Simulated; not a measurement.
# GaP: band gap by functional

GaP, cubic, space group F4̄3m (No. 216), with a = 5.452 Å. Every run used the same cell, in the unnamed code. It was relaxed with r²SCAN.

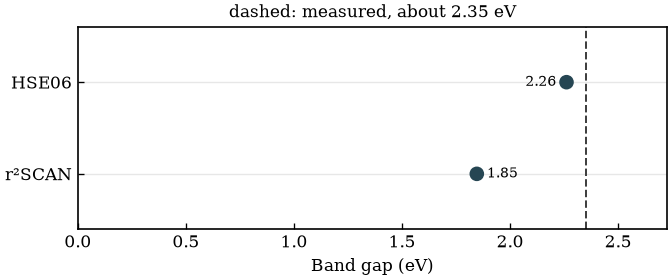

r²SCAN gives the smallest gap, 1.85 eV, and HSE06 the largest, 2.26 eV. Beside the measured gap of about 2.35 eV, r²SCAN lies 21 % too low and HSE06 4 % too low. Both place the valence top at Γ and the conduction bottom between Γ and X.

Values given without a source come from calculations.

Measured cost of this study's runs, whether or not they are used above (unnamed code, r2SCAN, GaP, 2 atoms, cutoff 500 eV), all on 4 threads of Intel Xeon at 2.50GHz (Skylake/Cascade Lake), shared host:

| run | k-mesh | dense mesh | runs | wall time |
| --- | --- | --- | --- | --- |
| SCF | 6×6×6 | – | 1 | 5.7 s |
| cell relaxation | 8×8×8 | – | 2 | 16 to 19 s each |
| SCF, dense-mesh levels and bands, from a saved state | 8×8×8 | 14×14×14 | 1 | 12 s |
| SCF and states at listed k-points, from a saved state | 8×8×8 | – | 2 | 7 to 12 s each |

Each time is that of one step. Some steps read the files of earlier runs, which need not all be listed here.
